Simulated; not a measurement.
# Monolayer of WTe2, 3 atoms, biaxial strain +4.0 %

What do PBEsol, HSE06 and r²SCAN give for the perfect crystal in this cell, and at what cost?

Program: an electronic-structure code, PAW, plane waves. These are calculated values, not measurements.

## 1. The system as built

3 atoms (1 W, 2 Te); a = 3.635 Å, b = 3.635 Å, c = 18.000 Å, α = 90.00°, β = 90.00°, γ = 120.00°.

Steps to follow: (2) PBEsol relaxation at a 9×9×1 mesh, on 1 × NVIDIA H100 80GB HBM3 with 2 threads of AMD EPYC 7R13; (3) HSE06 single point at a 6×6×1 mesh, on 1 × NVIDIA H100 80GB HBM3 with 2 threads of AMD EPYC 7R13; (4) r²SCAN single point at a 6×6×1 mesh, on 1 × NVIDIA H100 80GB HBM3 with 2 threads of AMD EPYC 7R13.

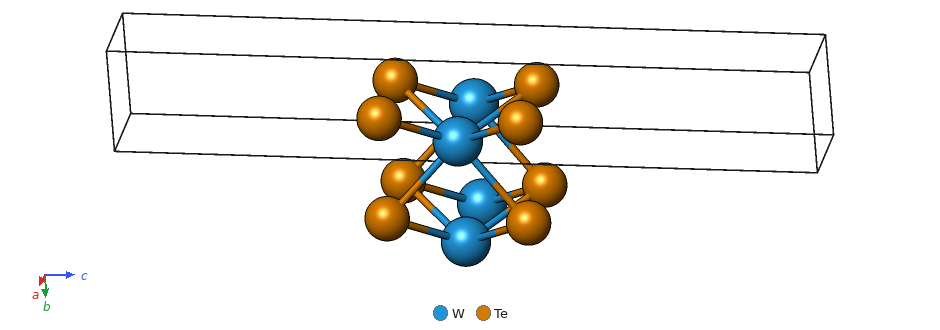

Start, viewed from the side, with c running across the picture; tungsten blue, tellurium orange. 2×2×1 cells are drawn. Atoms on faces are repeated.

## 2. Relaxing the atoms with PBEsol

File in.yaml:

```yaml
crystal:
  lattice:
    - [3.635381, 0.000000, 0.000000]
    - [-1.817690, 3.148333, 0.000000]
    - [0.000000, 0.000000, 18.000000]
  atoms:
    - { symbol: W, position: [0.333333, 0.666667, 0.500000] }
    - { symbol: Te, position: [0.666667, 0.333333, 0.600571] }
    - { symbol: Te, position: [0.666667, 0.333333, 0.399429] }
kpoints:
  mp_grid: { grid: [9, 9, 1] }
hamiltonian:
  xc: pbesol
scf:
  occupations: { method: fermi_dirac, width: 0.01 }
relax:
  f_tol: 0.03
  max_steps: 80
  escape_saddle: false
  adjacent_minimum: "off"
output:
  forces: true
  eigenvalues: true
  populations: true
  write_density: true
  write_potential: true
  elf: true
  volumetric_format: npy
```

Started as:

```
$ dft run in.yaml --threads 2 --pin off --max-ram 20900MiB --runs-dir r --events-out ev --progress --plain --backend cuda --devices 0, --max-vram 18GiB
```

Log:

```text
Pseudopotentials: kind: paw
Functional definition: PBEsol
  exchange = pbesol_x
  correlation = pbesol_c
Crystal: 3 atoms, lattice volume = 206.017 Å³
Basis set: ecut = 420 eV, 3925 PW (Γ), exchange–correlation on 50×50×250 points (8 copies of the dense FFT grid, shifted against one another)
Bands: 28, of which v1, the nominal top of the filled ones, is band 23 counted from 1 (22 counted from 0)
Symmetry: 12 space group operations
Space group: P-6m2 (ITA 187), of the structure as read, at distance tolerance 5.9e-5 Å
k-points: 12 of 81 (time reversal used)
Non-local potential: W, projectors of the file, l = 0: 3, l = 1: 2, l = 2: 2, l = 3: 1
Non-local potential: Te, projectors of the file, l = 0: 2, l = 1: 2, l = 2: 2, l = 3: 2
PAW form: soft (Blöchl's): semilocal exchange-correlation on the pseudo side does not see the compensation charge
PAW frozen core: W, regenerated for the run's functional, and the local potential with it (the file was generated under x = pbe(κ = 0.804, μ = 0.2195149727645171), c = pbe(β = 0.06672455060314922))
PAW frozen core: Te, regenerated for the run's functional, and the local potential with it (the file was generated under x = pbe(κ = 0.804, μ = 0.2195149727645171), c = pbe(β = 0.06672455060314922))
PAW one-centre angular grid: W, 590 points (default); XC on 64 Gauss nodes
PAW one-centre angular grid: Te, 590 points (default); XC on 64 Gauss nodes
Initial density: superposition of atomic densities (neutral atoms: chi_scale 0, normalization atom), corrected by the library's trained network
Initial wavefunctions: pseudopotential atomic-orbital guess
Functional: x = pbesol(κ = 0.804, μ = 0.12345679012345678), c = pbesol(β = 0.046)
SCF iter   1: F=—  HF=-24059.623104 eV  |F-HF|=—  |Δ(HF+E_count)|=         —  Δρ=2.94e-3  dr2=1.24e-2  ethr=1.77e-3  ⟨swp⟩=10.1  Hψ=1784  notcnv=0
preconditioner: auto → Resta (q_TF=auto, 2.125 Å⁻¹)  ε∞=3.3  [insulator: Δε(μ)=0.904 eV  Ē_g=7.250 eV  σ=0.010 eV  W_gap=1.00  n_scr=42 (ndim 8)  ℏωp=11.0 eV  f_vac=0.594  D(μ)=0.00/eV (n_scr^D=0)  ε∞_Penn≈3.3  vacuum switching on, ρ_ref=3.8e-3 e/Å³]
SCF iter   2: F=—  HF=-24059.625936 eV  |F-HF|=—  |Δ(HF+E_count)|=   2.83e-3  Δρ=1.61e-3  dr2=4.07e-3  ethr=2.69e-5  ⟨swp⟩=3.2  Hψ=791  notcnv=0  defer=12
SCF iter   3: F=—  HF=-24059.627870 eV  |F-HF|=—  |Δ(HF+E_count)|=   1.93e-3  Δρ=8.25e-4  dr2=2.96e-3  ethr=8.85e-6  ⟨swp⟩=3.0  Hψ=489  notcnv=0  defer=12
SCF iter   4: F=—  HF=-24059.628040 eV  |F-HF|=—  |Δ(HF+E_count)|=   1.69e-4  Δρ=1.40e-4  dr2=8.68e-5  ethr=6.43e-6  ⟨swp⟩=2.2  Hψ=450  notcnv=0  defer=12
iter 5 did not close the SCF: its close was put off for the readings that it lacked (scf_convergence_deferred on its scf_iter line)
SCF iter   5: F=-24059.628111 eV  HF=-24059.628103 eV  |F-HF|=7.57e-6  |Δ(HF+E_count)|=   6.34e-5  Δρ=5.12e-5  dr2=1.08e-5  ethr=1.89e-7  ⟨swp⟩=2.0  Hψ=432  notcnv=0  defer=12
SCF iter   6: F=-24059.628113 eV  HF=-24059.628112 eV  |F-HF|=1.06e-6  |Δ(HF+E_count)|=   8.56e-6  Δρ=1.76e-5  dr2=1.05e-6  ethr=2.35e-8  ⟨swp⟩=16.2  Hψ=3063  notcnv=0
SCF 1 converged in 6 iterations: F = -24059.628113 eV  dr2 = 1.05e-6
relax step   1: F+E_penalty+E_count = -24059.62811271 eV  Δ(F+E_penalty+E_count) = +0.000e0 eV  max|allowed force component| = 7.458e-1 eV/Å  Δτ_max = 0.0000 Å  (6 SCF iters, dr2 threshold 2.25e-5 eV, accepted)
Initial density: handed on by an earlier stage of this run
Initial wavefunctions: those handed on with the density
iter 1 solved again at ethr=5.25e-4 eV; its pass at ethr=3.10e-3 eV (dr2=2.42e-1 eV) is discarded
SCF iter   1: F=—  HF=-24059.383357 eV  |F-HF|=—  |Δ(HF+E_count)|=         —  Δρ=8.91e-3  dr2=2.43e-1  ethr=5.25e-4  ⟨swp⟩=1.5  Hψ=1707  notcnv=0
preconditioner: auto → Resta (q_TF=auto, 2.125 Å⁻¹)  ε∞=3.0  [insulator: Δε(μ)=0.279 eV  Ē_g=7.750 eV  σ=0.010 eV  W_gap=1.00  n_scr=42 (ndim 8)  ℏωp=11.0 eV  f_vac=0.616  D(μ)=0.00/eV (n_scr^D=0)  ε∞_Penn≈3.0  vacuum switching on, ρ_ref=4.4e-3 e/Å³]
SCF iter   2: F=—  HF=-24059.347076 eV  |F-HF|=—  |Δ(HF+E_count)|=   3.63e-2  Δρ=4.19e-3  dr2=9.16e-2  ethr=5.25e-4  ⟨swp⟩=3.0  Hψ=536  notcnv=0
SCF iter   3: F=—  HF=-24059.333957 eV  |F-HF|=—  |Δ(HF+E_count)|=   1.31e-2  Δρ=2.50e-3  dr2=1.07e-2  ethr=1.99e-4  ⟨swp⟩=3.0  Hψ=573  notcnv=0
SCF iter   4: F=—  HF=-24059.332014 eV  |F-HF|=—  |Δ(HF+E_count)|=   1.94e-3  Δρ=6.00e-4  dr2=7.10e-4  ethr=2.32e-5  ⟨swp⟩=2.2  Hψ=496  notcnv=0
SCF iter   5: F=—  HF=-24059.331954 eV  |F-HF|=—  |Δ(HF+E_count)|=   5.94e-5  Δρ=1.08e-4  dr2=4.80e-5  ethr=1.54e-6  ⟨swp⟩=2.2  Hψ=497  notcnv=0
SCF iter   6: F=-24059.331975 eV  HF=-24059.331976 eV  |F-HF|=9.96e-7  |Δ(HF+E_count)|=   2.16e-5  Δρ=2.91e-5  dr2=5.32e-6  ethr=7.56e-8  ⟨swp⟩=16.7  Hψ=3625  notcnv=0
SCF 2 converged in 6 iterations: F = -24059.331975 eV  dr2 = 5.32e-6
relax step   2: F+E_penalty+E_count = -24059.33197505 eV  Δ(F+E_penalty+E_count) = +2.961e-1 eV  max|allowed force component| = 2.546e0 eV/Å  Δτ_max = 0.1950 Å  (6 SCF iters, dr2 threshold 3.48e-5 eV, rejected (line search))
iter 1 solved again at ethr=3.19e-4 eV; its pass at ethr=3.10e-3 eV (dr2=1.47e-1 eV) is discarded
SCF iter   1: F=—  HF=-24059.698442 eV  |F-HF|=—  |Δ(HF+E_count)|=         —  Δρ=6.97e-3  dr2=1.48e-1  ethr=3.19e-4  ⟨swp⟩=2.0  Hψ=1486  notcnv=0  defer=2
preconditioner: auto → Resta (q_TF=auto, 2.125 Å⁻¹)  ε∞=3.2  [insulator: Δε(μ)=0.869 eV  Ē_g=7.447 eV  σ=0.010 eV  W_gap=1.00  n_scr=42 (ndim 8)  ℏωp=11.0 eV  f_vac=0.595  D(μ)=0.00/eV (n_scr^D=0)  ε∞_Penn≈3.2  vacuum switching on, ρ_ref=4.0e-3 e/Å³]
[... from here the SCF cycle lines were not kept, up to the last twenty ...]
SCF iter   3: F=—  HF=-24059.669427 eV  |F-HF|=—  |Δ(HF+E_count)|=   9.41e-3  Δρ=2.09e-3  dr2=8.29e-3  ethr=1.67e-4  ⟨swp⟩=2.8  Hψ=519  notcnv=0  defer=12
SCF iter   4: F=—  HF=-24059.668086 eV  |F-HF|=—  |Δ(HF+E_count)|=   1.34e-3  Δρ=5.70e-4  dr2=6.03e-4  ethr=1.80e-5  ⟨swp⟩=2.0  Hψ=459  notcnv=0  defer=12
SCF iter   5: F=—  HF=-24059.668109 eV  |F-HF|=—  |Δ(HF+E_count)|=   2.36e-5  Δρ=9.05e-5  dr2=3.27e-5  ethr=1.31e-6  ⟨swp⟩=2.0  Hψ=429  notcnv=0  defer=12
SCF iter   6: F=—  HF=-24059.668151 eV  |F-HF|=—  |Δ(HF+E_count)|=   4.21e-5  Δρ=2.27e-5  dr2=3.49e-6  ethr=7.10e-8  ⟨swp⟩=2.0  Hψ=412  notcnv=0  defer=12
SCF iter   7: F=—  HF=-24059.668153 eV  |F-HF|=—  |Δ(HF+E_count)|=   1.24e-6  Δρ=6.81e-6  dr2=1.54e-7  ethr=7.58e-9  ⟨swp⟩=2.0  Hψ=428  notcnv=0  defer=12
SCF iter   8: F=-24059.668153 eV  HF=-24059.668153 eV  |F-HF|=1.54e-9  |Δ(HF+E_count)|=   1.06e-7  Δρ=1.73e-6  dr2=1.02e-8  ethr=2.17e-10  ⟨swp⟩=16.9  Hψ=2688  notcnv=0
SCF 3 converged in 8 iterations: F = -24059.668153 eV  dr2 = 1.02e-8
relax step   3: F+E_penalty+E_count = -24059.66815267 eV  Δ(F+E_penalty+E_count) = -4.004e-2 eV  max|allowed force component| = 1.263e-1 eV/Å  Δτ_max = 0.0453 Å  (8 SCF iters, accepted)
SCF iter   1: F=—  HF=-24059.669090 eV  |F-HF|=—  |Δ(HF+E_count)|=         —  Δρ=4.31e-4  dr2=6.07e-4  ethr=1.25e-5  ⟨swp⟩=3.6  Hψ=729  notcnv=0  defer=12
preconditioner: auto → Resta (q_TF=auto, 2.125 Å⁻¹)  ε∞=3.2  [insulator: Δε(μ)=0.808 eV  Ē_g=7.407 eV  σ=0.010 eV  W_gap=1.00  n_scr=42 (ndim 8)  ℏωp=11.0 eV  f_vac=0.598  D(μ)=0.00/eV (n_scr^D=0)  ε∞_Penn≈3.2  vacuum switching on, ρ_ref=4.0e-3 e/Å³]
SCF iter   2: F=—  HF=-24059.669277 eV  |F-HF|=—  |Δ(HF+E_count)|=   1.88e-4  Δρ=2.26e-4  dr2=3.11e-4  ethr=1.32e-6  ⟨swp⟩=2.2  Hψ=561  notcnv=0  defer=12
SCF iter   3: F=—  HF=-24059.669238 eV  |F-HF|=—  |Δ(HF+E_count)|=   3.93e-5  Δρ=1.29e-4  dr2=2.98e-5  ethr=6.76e-7  ⟨swp⟩=2.0  Hψ=392  notcnv=0  defer=12
SCF iter   4: F=—  HF=-24059.669232 eV  |F-HF|=—  |Δ(HF+E_count)|=   5.79e-6  Δρ=3.01e-5  dr2=1.82e-6  ethr=6.49e-8  ⟨swp⟩=2.0  Hψ=421  notcnv=0  defer=12
SCF iter   5: F=-24059.669232 eV  HF=-24059.669232 eV  |F-HF|=5.55e-8  |Δ(HF+E_count)|=   2.09e-7  Δρ=5.60e-6  dr2=1.34e-7  ethr=2.17e-9  ⟨swp⟩=17.7  Hψ=2968  notcnv=0
SCF 4 converged in 5 iterations: F = -24059.669232 eV  dr2 = 1.34e-7
relax step   4: F+E_penalty+E_count = -24059.66923208 eV  Δ(F+E_penalty+E_count) = -1.079e-3 eV  max|allowed force component| = 1.146e-2 eV/Å  Δτ_max = 0.0094 Å  (5 SCF iters, dr2 threshold 9.97e-7 eV, accepted)
iter 1 solved again at ethr=2.91e-10 eV; its pass at ethr=3.10e-3 eV (dr2=1.34e-7 eV) is discarded
SCF iter   1: F=—  HF=-24059.669222 eV  |F-HF|=—  |Δ(HF+E_count)|=         —  Δρ=5.59e-6  dr2=1.34e-7  ethr=2.91e-10  ⟨swp⟩=1.0  Hψ=960  notcnv=0
preconditioner: auto → Resta (q_TF=auto, 2.125 Å⁻¹)  ε∞=3.2  [insulator: Δε(μ)=0.811 eV  Ē_g=7.410 eV  σ=0.010 eV  W_gap=1.00  n_scr=42 (ndim 8)  ℏωp=11.0 eV  f_vac=0.597  D(μ)=0.00/eV (n_scr^D=0)  ε∞_Penn≈3.2  vacuum switching on, ρ_ref=4.0e-3 e/Å³]
SCF iter   2: F=-24059.669232 eV  HF=-24059.669232 eV  |F-HF|=2.68e-8  |Δ(HF+E_count)|=   9.83e-6  Δρ=3.55e-6  dr2=7.02e-8  ethr=2.17e-10  ⟨swp⟩=9.7  Hψ=2554  notcnv=0
SCF 5 converged in 2 iterations: F = -24059.669232 eV  dr2 = 7.02e-8
relax step   5: F+E_penalty+E_count = -24059.66923208 eV  Δ(F+E_penalty+E_count) = -2.528e-9 eV  max|allowed force component| = 1.151e-2 eV/Å  Δτ_max = 0.0000 Å  (2 SCF iters, accepted)
SCF converged after 2 iterations
Free energy (F): -24059.669232 eV
Harris-Foulkes:  -24059.669232 eV  (|F-HF|=2.68e-8)
Internal energy: -24059.669232 eV  (E = F + TS)
E sigma→0 (E₀):  -24059.669232 eV
Fermi energy:    1.877756 eV
--- Per-component energies (eV) ---
  E_band       = -1117.203858
  E_kinetic    = 811.860632
  E_local      = -27722.041394  (includes V_loc(G=0)·N_el)
  E_nonlocal   = -610.780902
  E_hartree    = 13869.714063
  E_xc         = -511.156278
  E_vxc        = -445.968901  (∫ρ·V_xc dr)
  E_paw        = -17606.820970  (= ΣΔE_a)
  E_vpaw       = -889.739271  (= ΣTr[D̂ρ^β])
  E_aug_tail   = -0.000458  (compensation charges beyond the density's cutoff)
  E_ewald      = 7708.584652
  E_core_change = 0.971423  (= ΣΔE_core)
  E_smearing   = -0.000000  (= −TS)
  E_closure    = -0.000000  (closes the sum)
  Σ components = -24059.669232   (vs F -24059.669232, Δ=0.00e0)
--- Forces (eV/Å), atoms counted from 1 ---
  atom   1  W      0.00000000     0.00000000     0.00000000
  atom   2  Te    -0.00000000    -0.00000000     0.01151367
  atom   3  Te    -0.00000000    -0.00000000    -0.01151367
  max |Σ_I F_I| component: 2.08e-17 eV/Å
--- Band table (eV; the first three rows and the last of 12) ---
  k-point 0: bands = ["-72.3703", "-36.6199", "-36.6199", "-36.5737", "-34.9694", "-34.9694", "-34.9578", "-34.9578", "-34.9102", "-34.9102", "-34.8996", "-34.8996", "-34.8990", "-34.8859", "-11.3569", "-10.0577", "-3.8614", "-0.5434", "-0.5434", "-0.0717", "0.4135", "0.4135", "1.2778", "4.3843", "4.3843", "4.7080", "4.7080", "5.5544"]
  k-point 1: bands = ["-72.3701", "-36.6271", "-36.6223", "-36.5757", "-34.9678", "-34.9673", "-34.9590", "-34.9570", "-34.9103", "-34.9085", "-34.9023", "-34.8986", "-34.8967", "-34.8851", "-11.1938", "-9.9592", "-3.6759", "-0.9798", "-0.5005", "-0.4108", "0.1817", "0.6041", "1.2059", "3.9234", "3.9738", "4.3924", "4.6009", "5.9367"]
  k-point 2: bands = ["-72.3694", "-36.6455", "-36.6283", "-36.5807", "-34.9635", "-34.9625", "-34.9623", "-34.9548", "-34.9107", "-34.9066", "-34.9038", "-34.8961", "-34.8933", "-34.8828", "-10.7365", "-9.6856", "-3.1877", "-1.9843", "-1.2678", "-0.3051", "-0.0558", "0.4359", "0.8625", "3.2943", "3.7755", "3.7863", "5.0128", "6.4151"]
  k-point 11: bands = ["-72.3679", "-36.6730", "-36.6595", "-36.5926", "-34.9616", "-34.9606", "-34.9581", "-34.9470", "-34.9160", "-34.9142", "-34.8890", "-34.8868", "-34.8862", "-34.8778", "-9.1987", "-8.8028", "-3.3693", "-3.0689", "-2.4447", "-1.6934", "-1.4661", "-0.1557", "1.4724", "2.2831", "3.8252", "4.2129", "5.8064", "5.9752"]
--- Relaxed structure (5 steps of the walk, 4 accepted, 0 SCFs on fresh bases) ---
  F+E_penalty+E_count = -24059.66923208 eV   max|allowed force component| = 1.151e-2 eV/Å
  atoms:
    - { symbol: W, position: [0.3333333333333333, 0.6666666666666667, 0.5] }
    - { symbol: Te, position: [0.6666666666666667, 0.33333333333333337, 0.5975369088301046] }
    - { symbol: Te, position: [0.6666666666666667, 0.33333333333333337, 0.4024630911698954] }
--- Löwdin populations: 3 sites ---
  site symbol       q [e]
     0      W     13.8700
     1     Te     15.9459
     2     Te     15.9459
  spilling = 0.005176 (of n_electrons = 46.000000)
```

Run time: 12 s. Hardware: 1 × NVIDIA H100 80GB HBM3 with 2 threads of AMD EPYC 7R13, shared host; peak host memory 1.1 GiB.

Step by step:

| accepted step | energy change (eV) | largest force component (eV/Å) | SCF cycles |
| --- | --- | --- | --- |
| 1 | 0.000 | 0.746 | 6 |
| 2 | -0.040 | 0.126 | 8 |
| 3 | -0.041 | 0.011 | 5 |
| 4 | -0.041 | 0.012 | 2 |

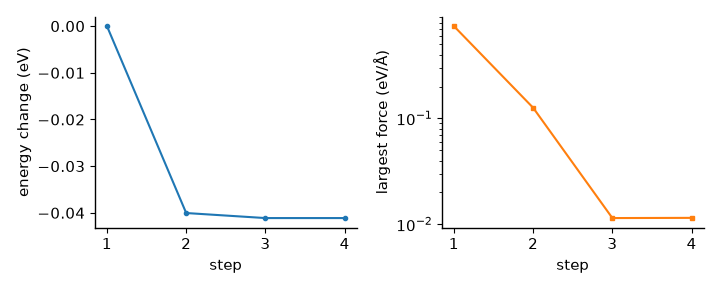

Energy and largest force component along the relaxation.

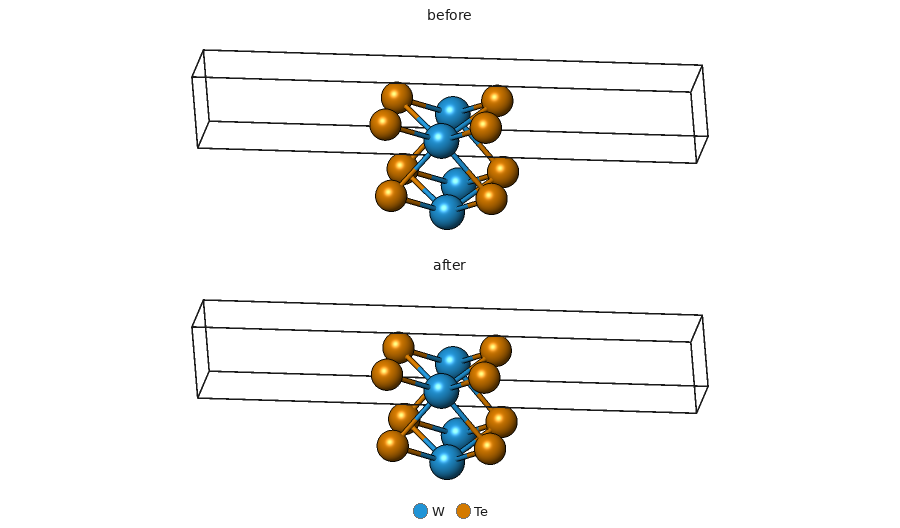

The cell before and after the relaxation. 2×2×1 cells are drawn.

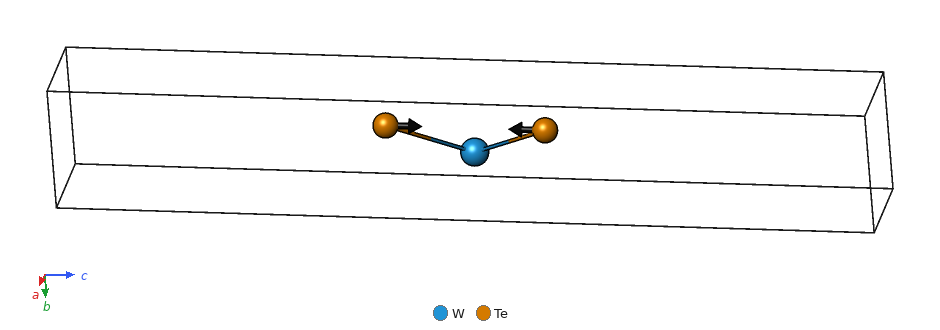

The relaxed cell; black arrows show the larger shifts of the atoms, drawn 15 times longer.

Top filled level 1.472 eV, lowest empty level 2.283 eV: 0.81 eV apart at a 9×9×1 mesh.

The top filled level lies 4.92 eV and the lowest empty level 4.11 eV below the vacuum level.

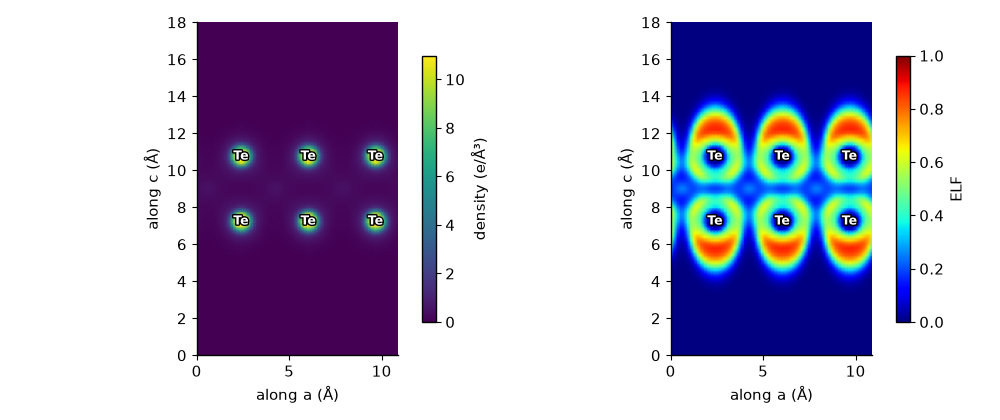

Density (left) and ELF (right) in a lattice plane of the grid's cell (edges 3.64 and 18.00 Å, at 0.333 of the third edge), which holds Te. Only atoms in the plane are labelled; the density scale stops at 10.98 e/Å³. Both are smooth fields of the valence electrons: close to the nuclei they are not physical.

The highest ELF values outside the cores: 0.87 beside Te, off the lines to its neighbours, 1.4 Å from Te; 0.67 on the Te–W line, 1.3 Å from Te.

(Part 1 of 2 ends here.)
